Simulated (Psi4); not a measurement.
Run report: C$_{2}$H$_{7}$P, excited-state calculation

- system: C$_{2}$H$_{7}$P (dimethylphosphine), SMILES CPC
- method: TDA (B3LYP)/def2-SVP, RKS (Psi4 1.11)

The geometry was optimised with B3LYP/def2-SVP.

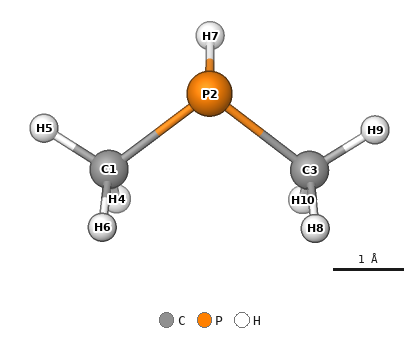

*The structure as given in the input (ball-and-stick view, seen at a tilt; atoms are numbered from 1 in the order of the input).*

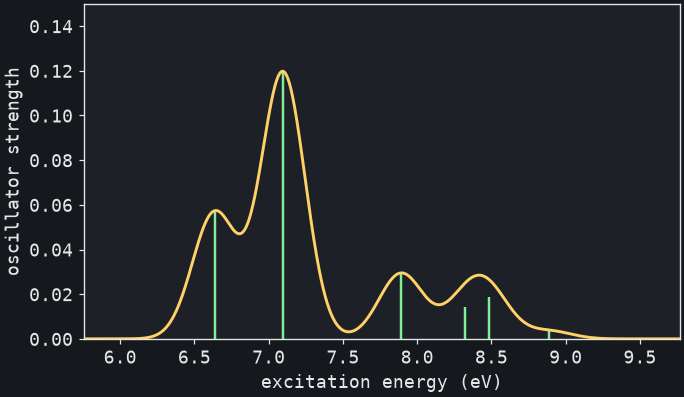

*Computed excitations as sticks (degenerate states added up, dark ones marked on the axis), with a Gaussian envelope of 0.35 eV full width at half maximum, scaled to the tallest.*

Of the 6 states the lowest lies at 6.64 eV (f = 0.057); the strongest line is at 7.10 eV, or 175 nm (f = 0.120).

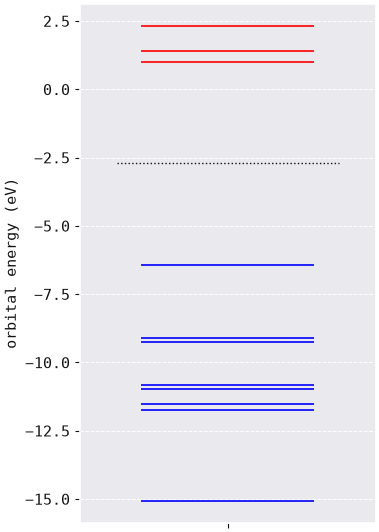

*Orbital energies near the frontier; the dotted line parts filled from empty levels, and levels within 0.02 eV of each other stand side by side.*

Highest filled −6.43 eV, lowest empty 1.00 eV, 7.43 eV apart.

The input that produced these results follows, with the program's output.

The input (c2h7p.dat)
```python
memory 1600 mb

molecule m {
  0 1
  C     -0.979346     0.607960    -0.886159
  P      0.634439     0.877447     0.016566
  C      0.634064    -0.609920     1.147384
  H     -1.108853    -0.422326    -1.253888
  H     -1.037163     1.300794    -1.740200
  H     -1.813649     0.847653    -0.207973
  H      1.487575     0.324570    -0.991804
  H     -0.101525    -0.448139     1.951367
  H      1.624382    -0.706956     1.619207
  H      0.391369    -1.552518     0.631698
  symmetry c1
}

set globals {
  basis   def2-SVP
  save_jk true
}

from psi4.driver.procrouting.response.scf_response import tdscf_excitations
E, wfn = energy("b3lyp", return_wfn=True)
states = tdscf_excitations(wfn, states=6, tda=True)
```

Launched with:
```bash
psi4 -n 1 c2h7p.dat c2h7p.out
```

Log
```
Psi4 1.11 release

   => Loading Basis Set <=

    Name: DEF2-SVP
    Role: ORBITAL
    Keyword: BASIS

         ---------------------------------------------------------
                                   SCF
                              RKS Reference
                        1 Threads,   1525 MiB Core
         ---------------------------------------------------------

  ==> Geometry <==

    Molecular point group: c1
    Full point group: C1

    Geometry (in Angstrom), charge = 0, multiplicity = 1:

       Center              X                  Y                   Z               Mass
    ------------   -----------------  -----------------  -----------------  -----------------
         C           -1.220289119951     0.180862194796    -0.945104193454    12.000000000000
         P            0.393495880049     0.450349194796    -0.042379193454    30.973761998420
         C            0.393120880049    -1.037017805204     1.088438806546    12.000000000000
         H           -1.349796119951    -0.849423805204    -1.312833193454     1.007825032230
         H           -1.278106119951     0.873696194796    -1.799145193454     1.007825032230
         H           -2.054592119951     0.420555194796    -0.266918193454     1.007825032230
         H            1.246631880049    -0.102527805204    -1.050749193454     1.007825032230
         H           -0.342468119951    -0.875236805204     1.892421806546     1.007825032230
         H            1.383438880049    -1.134053805204     1.560261806546     1.007825032230
         H            0.150425880049    -1.979615805204     0.572752806546     1.007825032230

  Running in c1 symmetry.

  Rotational constants: A =      0.52873  B =      0.22790  C =      0.17628 [cm^-1]
  Rotational constants: A =  15850.99990  B =   6832.14834  C =   5284.61156 [MHz]
  Nuclear repulsion =  112.196166448159232

  Charge       = 0
  Multiplicity = 1
  Electrons    = 34
  Nalpha       = 17
  Nbeta        = 17

  ==> Algorithm <==

  SCF Algorithm Type is DF.
  DIIS enabled.
  MOM disabled.
  Fractional occupation disabled.
  Guess Type is SAD.
  Energy threshold   = 1.00e-06
  Density threshold  = 1.00e-06
  Integral threshold = 1.00e-12

  ==> Primary Basis <==

  Basis Set: DEF2-SVP
    Blend: DEF2-SVP
    Number of shells: 41
    Number of basis functions: 81
    Number of Cartesian functions: 84
    Spherical Harmonics?: true
    Max angular momentum: 2

  ==> DFT Potential <==

   => LibXC <=

    Version 7.1.2

   => Composite Functional: B3LYP <=

    B3LYP Hyb-GGA Exchange-Correlation Functional

    Deriv               =              1
    GGA                 =           TRUE
    Meta                =          FALSE

    Exchange Hybrid     =           TRUE
    MP2 Hybrid          =          FALSE

   => Exchange Functionals <=

    0.0800   Slater exchange
    0.7200         Becke 88

   => Exact (HF) Exchange <=

    0.2000               HF

   => Correlation Functionals <=

    0.1900   Vosko, Wilk & Nusair (VWN5_RPA)
    0.8100   Lee, Yang & Parr

   => LibXC Density Thresholds  <==

    XC_HYB_GGA_XC_B3LYP:  1.00E-15

   => Molecular Quadrature <=

    Radial Scheme          =       TREUTLER
    Pruning Scheme         =           NONE
    Nuclear Scheme         =       TREUTLER

    Blocking Scheme        =         OCTREE
    BS radius alpha        =              1
    Pruning alpha          =              1
    Radial Points          =             75
    Spherical Points       =            302
    Total Points           =         215163
    Total Blocks           =           1637
    Max Points             =            256
    Max Functions          =             80
    Weights Tolerance      =       1.00E-15

   => Loading Basis Set <=

    Name: (DEF2-SVP AUX)
    Role: JKFIT
    Keyword: DF_BASIS_SCF

  ==> Integral Setup <==

  DFHelper Memory: AOs need 0.022 GiB; user supplied 0.695 GiB.
  SCF_SUBTYPE=INCORE selected. In-core MEM_DF algorithm will be used.
  Using in-core AOs.

  ==> MemDFJK: Density-Fitted J/K Matrices <==

    J tasked:                   Yes
    K tasked:                   Yes
    wK tasked:                   No
    Memory [MiB]:               711
    Algorithm:                 Core
    Schwarz Cutoff:           1E-12
    Mask sparsity (%):       0.5182
    Fitting Condition:        1E-10

   => Auxiliary Basis Set <=

  Basis Set: (DEF2-SVP AUX)
    Blend: DEF2-UNIVERSAL-JKFIT
    Number of shells: 130
    Number of basis functions: 404
    Number of Cartesian functions: 473
    Spherical Harmonics?: true
    Max angular momentum: 4

  Cached 100.0% of DFT collocation blocks in 0.423 [GiB].

  Minimum eigenvalue in the overlap matrix is 4.6291488059E-03.
  Reciprocal condition number of the overlap matrix is 8.3567448563E-04.
    Using symmetric orthogonalization.

  ==> Pre-Iterations <==

  SCF Guess: Superposition of Atomic Densities via on-the-fly atomic UHF (no occupation information).

   -------------------------
    Irrep   Nso     Nmo
   -------------------------
     A         81      81
   -------------------------
    Total      81      81
   -------------------------

  ==> Iterations <==

                           Total Energy        Delta E     RMS |[F,P]|

   @DF-RKS iter SAD:  -421.05328160513704   -4.21053e+02   0.00000e+00
   @DF-RKS iter   1:  -421.28557706741930   -2.32295e-01   9.86882e-03 DIIS/ADIIS
   @DF-RKS iter   2:  -421.08686079698953    1.98716e-01   1.16922e-02 DIIS/ADIIS
   @DF-RKS iter   3:  -421.62801363426780   -5.41153e-01   7.37377e-04 DIIS/ADIIS
   @DF-RKS iter   4:  -421.63025459492241   -2.24096e-03   2.26036e-04 DIIS/ADIIS
   @DF-RKS iter   5:  -421.63049847242604   -2.43878e-04   3.81423e-05 DIIS
   @DF-RKS iter   6:  -421.63050413001685   -5.65759e-06   8.74499e-06 DIIS
   @DF-RKS iter   7:  -421.63050440645247   -2.76436e-07   1.89530e-06 DIIS
   @DF-RKS iter   8:  -421.63050442079600   -1.43435e-08   3.96903e-07 DIIS
  Energy and wave function converged.

  ==> Post-Iterations <==

   Electrons on quadrature grid:
      Ntotal   =   33.9999485887 ; deviation = -5.141e-05

    Orbital Energies [Eh]
    ---------------------

    Doubly Occupied:

       1A    -77.042391     2A    -10.187161     3A    -10.187115
       4A     -6.540612     5A     -4.706575     6A     -4.706574
       7A     -4.701480     8A     -0.736724     9A     -0.681059
      10A     -0.554204    11A     -0.431584    12A     -0.423444
      13A     -0.403255    14A     -0.398391    15A     -0.340023
      16A     -0.334762    17A     -0.236256

    Virtual:

      18A      0.036748    19A      0.050849    20A      0.085614
      21A      0.105286    22A      0.110642    23A      0.126567
      24A      0.129421    25A      0.143112    26A      0.161047
      27A      0.331915    28A      0.347430    29A      0.382327
      30A      0.383598    31A      0.429132    32A      0.450482
      33A      0.536969    34A      0.584326    35A      0.602574
      36A      0.618525    37A      0.634103    38A      0.646253
      39A      0.651468    40A      0.663260    41A      0.677198
      42A      0.684150    43A      0.694099    44A      0.699638
      45A      0.713255    46A      0.732632    47A      0.909008
      48A      0.926153    49A      0.973759    50A      0.998701
      51A      1.205688    52A      1.227616    53A      1.260578
      54A      1.294886    55A      1.523424    56A      1.524783
      57A      1.583293    58A      1.613752    59A      1.731725
      60A      1.737138    61A      1.746990    62A      1.791979
      63A      1.792919    64A      1.883313    65A      1.928419
      66A      1.931034    67A      1.951463    68A      1.976102
      69A      2.148820    70A      2.233349    71A      2.246021
      72A      2.410294    73A      2.421328    74A      2.431535
      75A      2.434093    76A      2.645593    77A      2.680866
      78A      2.890142    79A      2.901252    80A      2.914828
      81A      2.923850

    Final Occupation by Irrep:
              A
    DOCC [    17 ]
    NA   [    17 ]
    NB   [    17 ]

  @DF-RKS Final Energy:  -421.63050442079600

   => Energetics <=

    Nuclear Repulsion Energy =            112.1961664481592322
    One-Electron Energy =                -801.2826697726845850
    Two-Electron Energy =                 297.0602237349166899
    DFT Exchange-Correlation Energy =     -29.6042248311873735
    Empirical Dispersion Energy =           0.0000000000000000
    VV10 Nonlocal Energy =                  0.0000000000000000
    Total Energy =                       -421.6305044207960009

Computation Completed

Properties will be evaluated at   0.000000,   0.000000,   0.000000 [a0]

Properties computed using the SCF density matrix

 Multipole Moments:

 ------------------------------------------------------------------------------------
     Multipole            Electronic (a.u.)      Nuclear  (a.u.)        Total (a.u.)
 ------------------------------------------------------------------------------------

 L = 1.  Multiply by 2.5417464519 to convert [e a0] to [Debye]
 Dipole X            :          2.2497246           -2.4661627           -0.2164380
 Dipole Y            :          3.4354543           -3.8329360           -0.3974817
 Dipole Z            :          0.2738404           -0.3399420           -0.0661016
 Magnitude           :                                                    0.4573910

 ------------------------------------------------------------------------------------

	total time  =          3 seconds =       0.05 minutes

******************************************************************************************
**********                               WARNING                                **********
**********       The names of excited state variables changed between 1.5       **********
**********     and 1.6. For a quick solution, remove the symmetry specifier     **********
**********   from the variable name. For full details, see 'Notes on Psivars'   **********
**********                        in the documentation.                         **********
******************************************************************************************

         ---------------------------------------------------------
                         TDSCF excitation energies
         ---------------------------------------------------------

  ==> Options <==

     Residual threshold  : 1.0000e-04
     Initial guess       : denominators
     Reference           : RHF
     Solver type         : TDA (Davidson)

  ==> Requested Excitations <==

      6 singlet states with A symmetry

  ==> Seeking the lowest 6 singlet states with A symmetry

                         Generalized Davidson Solver

  ==> Options <==

    Max number of iterations        = 60
    Eigenvector tolerance           = 1.0000e-04
    Max number of expansion vectors = 1200

  => Iterations <=
                           Max[D[value]]     Max[|R|]   # vectors
  DavidsonSolver iter   1:   3.27684e-01  6.46870e-02     24
  DavidsonSolver iter   2:   6.56826e-03  1.51954e-02     30
  DavidsonSolver iter   3:   2.58024e-04  2.44009e-03     36
  DavidsonSolver iter   4:   7.61802e-06  3.34942e-04     42
  DavidsonSolver iter   5:   1.45397e-07  4.04989e-05     47      Converged

******************************************************************************************
**********                               WARNING                                **********
**********  Length-gauge rotatory strengths are **NOT** gauge-origin invariant  **********
******************************************************************************************

                                    Excitation Energy         Total Energy        Oscillator Strength             Rotatory Strength
     #   Sym: GS->ES (Trans)        au              eV              au          au (length)    au (velocity)    au (length)    au (velocity)
    ---- -------------------- --------------- --------------- --------------- --------------- --------------- --------------- ---------------
     1        A->A (1 A)       0.24384         6.63521        -421.38666       0.0566          0.0130          0.0000          0.0001
     2        A->A (1 A)       0.26075         7.09542        -421.36975       0.1198          0.0456          0.0002         -0.0000
     3        A->A (1 A)       0.29000         7.89135        -421.34050       0.0294          0.0099         -0.0002         -0.0000
     4        A->A (1 A)       0.30578         8.32078        -421.32472       0.0143          0.0018         -0.0002         -0.0001
     5        A->A (1 A)       0.31175         8.48315        -421.31875       0.0188          0.0079          0.0004          0.0003
     6        A->A (1 A)       0.32667         8.88924        -421.30383       0.0035          0.0077         -0.0050         -0.0049

Contributing excitations
Only contributions with abs(coeff) > 1.00e-01 will be printed:

Excited State    1 (1 A):   0.24384 au   186.86 nm f = 0.0566
  Sums of squares: Xssq =  1.000000e+00
     17a  ->  18a     0.982831 (96.596%)

Excited State    2 (1 A):   0.26075 au   174.74 nm f = 0.1198
  Sums of squares: Xssq =  1.000000e+00
     17a  ->  19a     0.978736 (95.792%)

Excited State    3 (1 A):   0.29000 au   157.11 nm f = 0.0294
  Sums of squares: Xssq =  1.000000e+00
     15a  ->  18a    -0.103546 ( 1.072%)
     17a  ->  20a     0.960039 (92.168%)
     17a  ->  21a     0.126987 ( 1.613%)
     17a  ->  22a    -0.180496 ( 3.258%)

Excited State    4 (1 A):   0.30578 au   149.01 nm f = 0.0143
  Sums of squares: Xssq =  1.000000e+00
     17a  ->  21a    -0.939595 (88.284%)
     17a  ->  22a    -0.277559 ( 7.704%)
     17a  ->  24a    -0.148688 ( 2.211%)

Excited State    5 (1 A):   0.31175 au   146.15 nm f = 0.0188
  Sums of squares: Xssq =  1.000000e+00
     15a  ->  18a     0.108765 ( 1.183%)
     16a  ->  19a    -0.145473 ( 2.116%)
     17a  ->  20a    -0.172288 ( 2.968%)
     17a  ->  21a     0.243128 ( 5.911%)
     17a  ->  22a    -0.927765 (86.075%)

Excited State    6 (1 A):   0.32667 au   139.48 nm f = 0.0035
  Sums of squares: Xssq =  1.000000e+00
     16a  ->  18a     0.725632 (52.654%)
     17a  ->  23a     0.679643 (46.191%)

******************************************************************************************
**********                               WARNING                                **********
**********       The names of excited state variables changed between 1.5       **********
**********     and 1.6. For a quick solution, remove the symmetry specifier     **********
**********   from the variable name. For full details, see 'Notes on Psivars'   **********
**********                        in the documentation.                         **********
******************************************************************************************

    Psi4 run time: 0:00:13.13
```

Key numbers

| quantity | value |
| --- | --- |
| outcome | converged |
| total energy | −421.630504 hartree |
| basis functions | 81 |
| HOMO | −6.43 eV |
| LUMO | 1.00 eV |
| dipole moment | 1.16 D |
| lowest excitation | 6.64 eV |
| hardware | 1 thread of Intel Xeon (Granite Rapids), 12 GiB of memory available, shared host |
| wall time | 14 s |
| peak memory | 0.68 GiB |
